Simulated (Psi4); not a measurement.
**Single-point calculation, with input and output: C₂H₆Zn**

C₂H₆Zn, SMILES [CH3][Zn][CH3], computed with BP86/def2-TZVP, RKS (Psi4 1.11).

The geometry comes from this level: PBE0-D4/def2-TZVP.

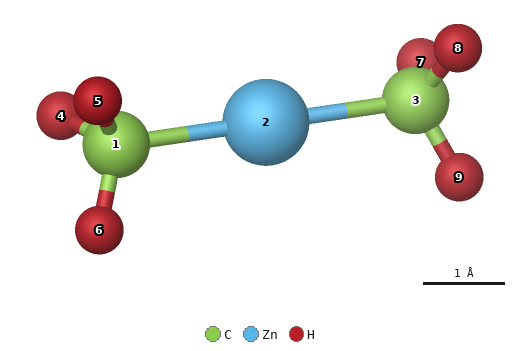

Figure 1. The structure (ball-and-stick view, seen at a tilt; atoms are numbered from 1 in the order of the input). Sticks mark near contacts.

### Input file (input.in)
```
memory 1600 mb

molecule system {
  0 1
  C     -0.934300     1.300600    -1.087000
  Zn     0.010100    -0.005000    -0.002000
  C      0.954000    -1.310800     1.083200
  H     -1.806900     0.853700    -1.571000
  H     -0.287700     1.703200    -1.871400
  H     -1.283400     2.139700    -0.479300
  H      0.467300    -2.288700     1.035600
  H      1.985500    -1.434900     0.742600
  H      0.983900    -1.004000     2.132200
  symmetry c1
}

set {
  basis                def2-TZVP
  reference            rks
  puream               true
  scf_type             pk
  dft_radial_points    35
  dft_spherical_points 110
}

e_tot = energy('bp86')
print_variables()
```

Run on 1 thread of Intel Xeon (Granite Rapids), 12 GiB of memory available, shared host.

Command:
```bash
psi4 input.in input.out -n 1
```

### Log
```
Psi4 1.11 release

   => Loading Basis Set <=

    Name: DEF2-TZVP
    Role: ORBITAL
    Keyword: BASIS

         ---------------------------------------------------------
                                   SCF
                              RKS Reference
                        1 Threads,   1525 MiB Core
         ---------------------------------------------------------

  ==> Geometry <==

    Molecular point group: c1
    Full point group: C1

    Geometry (in Angstrom), charge = 0, multiplicity = 1:

       Center              X                  Y                   Z               Mass
    ------------   -----------------  -----------------  -----------------  -----------------
         C           -0.944315777860     1.305636262681    -1.085033045400    12.000000000000
         ZN           0.000084222140     0.000036262681    -0.000033045400    63.929142010000
         C            0.943984222140    -1.305763737319     1.085166954600    12.000000000000
         H           -1.816915777860     0.858736262681    -1.569033045400     1.007825032230
         H           -0.297715777860     1.708236262681    -1.869433045400     1.007825032230
         H           -1.293415777860     2.144736262681    -0.477333045400     1.007825032230
         H            0.457284222140    -2.283663737319     1.037566954600     1.007825032230
         H            1.975484222140    -1.429863737319     0.744566954600     1.007825032230
         H            0.973884222140    -0.998963737319     2.134166954600     1.007825032230

  Running in c1 symmetry.

  Rotational constants: A =      2.68073  B =      0.13301  C =      0.13301 [cm^-1]
  Rotational constants: A =  80366.13441  B =   3987.65379  C =   3987.64932 [MHz]
  Nuclear repulsion =  164.854528603375968

  Charge       = 0
  Multiplicity = 1
  Electrons    = 48
  Nalpha       = 24
  Nbeta        = 24

  ==> Algorithm <==

  SCF Algorithm Type is PK.
  DIIS enabled.
  MOM disabled.
  Fractional occupation disabled.
  Guess Type is SAD.
  Energy threshold   = 1.00e-06
  Density threshold  = 1.00e-06
  Integral threshold = 1.00e-12

  ==> Primary Basis <==

  Basis Set: DEF2-TZVP
    Blend: DEF2-TZVP
    Number of shells: 62
    Number of basis functions: 146
    Number of Cartesian functions: 163
    Spherical Harmonics?: true
    Max angular momentum: 3

  ==> DFT Potential <==

   => LibXC <=

    Version 7.1.2

   => Composite Functional: BP86 <=

    BP86 GGA Exchange-Correlation Functional

    Deriv               =              1
    GGA                 =           TRUE
    Meta                =          FALSE

    Exchange Hybrid     =          FALSE
    MP2 Hybrid          =          FALSE

   => Exchange Functionals <=

    1.0000     XC_GGA_X_B88

   => Correlation Functionals <=

    1.0000     XC_GGA_C_P86

   => LibXC Density Thresholds  <==

    XC_GGA_C_P86:  1.00E-15
    XC_GGA_X_B88:  1.00E-15

   => Molecular Quadrature <=

    Radial Scheme          =       TREUTLER
    Pruning Scheme         =           NONE
    Nuclear Scheme         =       TREUTLER

    Blocking Scheme        =         OCTREE
    BS radius alpha        =              1
    Pruning alpha          =              1
    Radial Points          =             35
    Spherical Points       =            110
    Total Points           =          33833
    Total Blocks           =            329
    Max Points             =            255
    Max Functions          =            144
    Weights Tolerance      =       1.00E-15

  ==> Integral Setup <==

  Using in-core PK algorithm.
   Calculation information:
      Number of atoms:                   9
      Number of AO shells:              62
      Number of primitives:            113
      Number of atomic orbitals:       163
      Number of basis functions:       146

      Integral cutoff                 1.00e-12
      Number of threads:                 1

  Performing in-core PK
  Using 115165092 doubles for integral storage.
  We computed 1571776 shell quartets total.
  Whereas there are 1908081 unique shell quartets.

  ==> DiskJK: Disk-Based J/K Matrices <==

    J tasked:                  Yes
    K tasked:                   No
    wK tasked:                  No
    Memory [MiB]:             1041
    Schwarz Cutoff:          1E-12

  Cached 100.0% of DFT collocation blocks in 0.100 [GiB].

  Minimum eigenvalue in the overlap matrix is 1.5838585708E-03.
  Reciprocal condition number of the overlap matrix is 2.2707212048E-04.
    Using symmetric orthogonalization.

  ==> Pre-Iterations <==

  SCF Guess: Superposition of Atomic Densities via on-the-fly atomic UHF (no occupation information).

   -------------------------
    Irrep   Nso     Nmo
   -------------------------
     A        146     146
   -------------------------
    Total     146     146
   -------------------------

  ==> Iterations <==

                        Total Energy        Delta E     RMS |[F,P]|

   @RKS iter SAD: -1856.47186215201964   -1.85647e+03   0.00000e+00
   @RKS iter   1: -1856.38920285753488    8.26593e-02   2.97441e-02 ADIIS/DIIS
   @RKS iter   2: -1806.11586235518052    5.02733e+01   6.81402e-02 ADIIS/DIIS
   @RKS iter   3: -1858.82967844314817   -5.27138e+01   1.13330e-02 ADIIS/DIIS
   @RKS iter   4: -1859.18067771673918   -3.50999e-01   6.21174e-03 ADIIS/DIIS
   @RKS iter   5: -1859.49458935545726   -3.13912e-01   1.34045e-03 ADIIS/DIIS
   @RKS iter   6: -1859.50895486346053   -1.43655e-02   6.76700e-04 ADIIS/DIIS
   @RKS iter   7: -1859.51305554383998   -4.10068e-03   3.05785e-05 DIIS
   @RKS iter   8: -1859.51306500583655   -9.46200e-06   1.87454e-05 DIIS
   @RKS iter   9: -1859.51306609625544   -1.09042e-06   8.41535e-07 DIIS
   @RKS iter  10: -1859.51306610384972   -7.59428e-09   3.44404e-07 DIIS
  Energy and wave function converged.

  ==> Post-Iterations <==

   Electrons on quadrature grid:
      Ntotal   =   48.0008918080 ; deviation = 8.918e-04

    Orbital Energies [Eh]
    ---------------------

    Doubly Occupied:

       1A   -345.822593     2A    -41.671263     3A    -36.737892
       4A    -36.737891     5A    -36.735597     6A     -9.868654
       7A     -9.868640     8A     -4.618401     9A     -3.053095
      10A     -3.053091    11A     -3.046585    12A     -0.610045
      13A     -0.600308    14A     -0.422285    15A     -0.417739
      16A     -0.417729    17A     -0.413360    18A     -0.413283
      19A     -0.343826    20A     -0.343729    21A     -0.330321
      22A     -0.330240    23A     -0.283374    24A     -0.224532

    Virtual:

      25A     -0.019722    26A     -0.019706    27A     -0.012151
      28A      0.037285    29A      0.088049    30A      0.088058
      31A      0.095152    32A      0.111613    33A      0.111641
      34A      0.142582    35A      0.185465    36A      0.185528
      37A      0.201048    38A      0.202214    39A      0.202495
      40A      0.242430    41A      0.242452    42A      0.246619
      43A      0.259360    44A      0.304813    45A      0.304865
      46A      0.331666    47A      0.331807    48A      0.342786
      49A      0.390929    50A      0.435444    51A      0.435482
      52A      0.454824    53A      0.454925    54A      0.490332
      55A      0.544880    56A      0.625984    57A      0.663750
      58A      0.696970    59A      0.697380    60A      0.828108
      61A      0.828242    62A      0.914016    63A      0.918466
      64A      0.942636    65A      0.942922    66A      0.952902
      67A      0.953088    68A      1.166013    69A      1.166090
      70A      1.166638    71A      1.166839    72A      1.433760
      73A      1.442504    74A      1.446410    75A      1.446429
      76A      1.449120    77A      1.478957    78A      1.478965
      79A      1.485723    80A      1.485785    81A      1.648493
      82A      1.708845    83A      1.709071    84A      1.858212
      85A      1.884998    86A      1.885399    87A      1.978904
      88A      2.016002    89A      2.058999    90A      2.059121
      91A      2.085557    92A      2.085696    93A      2.129041
      94A      2.217251    95A      2.217356    96A      2.321296
      97A      2.321346    98A      2.321520    99A      2.321668
     100A      2.348692   101A      2.358344   102A      2.512379
     103A      2.512745   104A      2.520493   105A      2.520703
     106A      2.771702   107A      2.822696   108A      2.979260
     109A      2.980259   110A      3.076632   111A      3.077918
     112A      3.116372   113A      3.116725   114A      3.185181
     115A      3.185387   116A      3.208965   117A      3.244536
     118A      3.247917   119A      3.247970   120A      3.436483
     121A      3.436765   122A      3.481988   123A      3.482457
     124A      3.521111   125A      3.570879   126A      4.105759
     127A      4.107456   128A      4.137457   129A      4.150075
     130A      4.152129   131A      4.269841   132A      4.383015
     133A      4.664511   134A      4.664940   135A      4.856002
     136A      4.856077   137A      5.582756   138A      6.376509
     139A      6.376533   140A      6.387285   141A      6.388337
     142A      6.416877   143A      6.416879   144A      6.527186
     145A     21.857668   146A     21.984618

    Final Occupation by Irrep:
              A
    DOCC [    24 ]
    NA   [    24 ]
    NB   [    24 ]

  @RKS Final Energy: -1859.51306610384972

   => Energetics <=

    Nuclear Repulsion Energy =            164.8545286033759680
    One-Electron Energy =               -2916.5219089796564731
    Two-Electron Energy =                 976.6158311056897219
    DFT Exchange-Correlation Energy =     -84.4615168332588411
    Empirical Dispersion Energy =           0.0000000000000000
    VV10 Nonlocal Energy =                  0.0000000000000000
    Total Energy =                      -1859.5130661038497237

Computation Completed

Properties will be evaluated at   0.000000,   0.000000,   0.000000 [a0]

Properties computed using the SCF density matrix

 Multipole Moments:

 ------------------------------------------------------------------------------------
     Multipole            Electronic (a.u.)      Nuclear  (a.u.)        Total (a.u.)
 ------------------------------------------------------------------------------------

 L = 1.  Multiply by 2.5417464519 to convert [e a0] to [Debye]
 Dipole X            :          0.0013387           -0.0016201           -0.0002815
 Dipole Y            :          0.0011160           -0.0008681            0.0002479
 Dipole Z            :          0.0000392            0.0005930            0.0006323
 Magnitude           :                                                    0.0007351

 ------------------------------------------------------------------------------------

	total time  =          9 seconds =       0.15 minutes

  Variable Map:
  ----------------------------------------------------------------------------
  "CURRENT ENERGY"              =>   -1859.513066103850
  "CURRENT REFERENCE ENERGY"    =>   -1859.513066103850
  "DD SOLVATION ENERGY"         =>       0.000000000000
  "DFT FUNCTIONAL TOTAL ENERGY" =>   -1859.513066103850
  "DFT TOTAL ENERGY"            =>   -1859.513066103850
  "DFT VV10 ENERGY"             =>       0.000000000000
  "DFT XC ENERGY"               =>     -84.461516833259
  "GRID ELECTRONS ALPHA"        =>      24.000445904001
  "GRID ELECTRONS BETA"         =>      24.000445904001
  "GRID ELECTRONS TOTAL"        =>      48.000891808003
  "NUCLEAR REPULSION ENERGY"    =>     164.854528603376
  "ONE-ELECTRON ENERGY"         =>   -2916.521908979656
  "PCM POLARIZATION ENERGY"     =>       0.000000000000
  "PE ENERGY"                   =>       0.000000000000
  "SCF ITERATION ENERGY"        =>   -1859.513066103850
  "SCF ITERATIONS"              =>      10.000000000000
  "SCF TOTAL ENERGY"            =>   -1859.513066103850
  "TWO-ELECTRON ENERGY"         =>     976.615831105690
  "XC GRID RADIAL POINTS"       =>      35.000000000000
  "XC GRID SPHERICAL POINTS"    =>     110.000000000000
  "XC GRID TOTAL POINTS"        =>   33833.000000000000

  Array Variable Map:
  ----------------------------------------------------------------------------
  "CURRENT DIPOLE"              =>      -0.000281475578 ... 0.000632258625 1 by 3
  "SCF DIPOLE"                  =>      -0.000281475578 ... 0.000632258625 1 by 3
  "SCF TOTAL ENERGIES"          =>   -1856.471862152020 ... -1859.513066103850 1 by 11

    Psi4 run time: 0:00:08.55
```

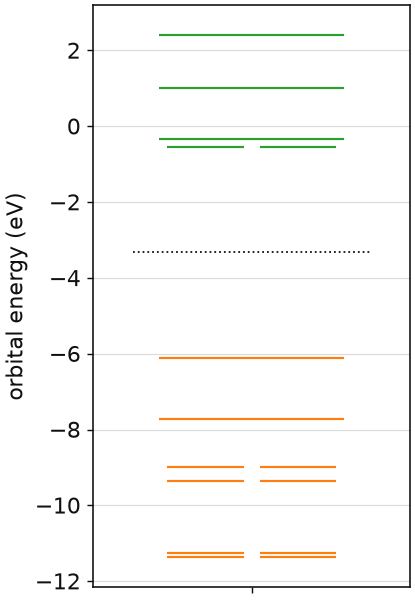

Figure 2. Orbital energies near the frontier; the dotted line parts filled from empty levels, and levels within 0.02 eV of each other stand side by side. Highest filled −6.11 eV, lowest empty −0.54 eV, 5.57 eV apart.

### Results in brief

```json
{"quantity": "outcome", "value": "converged"}
{"quantity": "total energy", "value": "−1859.513066 hartree"}
{"quantity": "basis functions", "value": "146"}
{"quantity": "HOMO", "value": "−6.11 eV"}
{"quantity": "LUMO", "value": "−0.54 eV"}
{"quantity": "dipole moment", "value": "0.00 D"}
{"quantity": "wall time", "value": "9.6 s"}
{"quantity": "peak memory", "value": "1.2 GiB"}
```
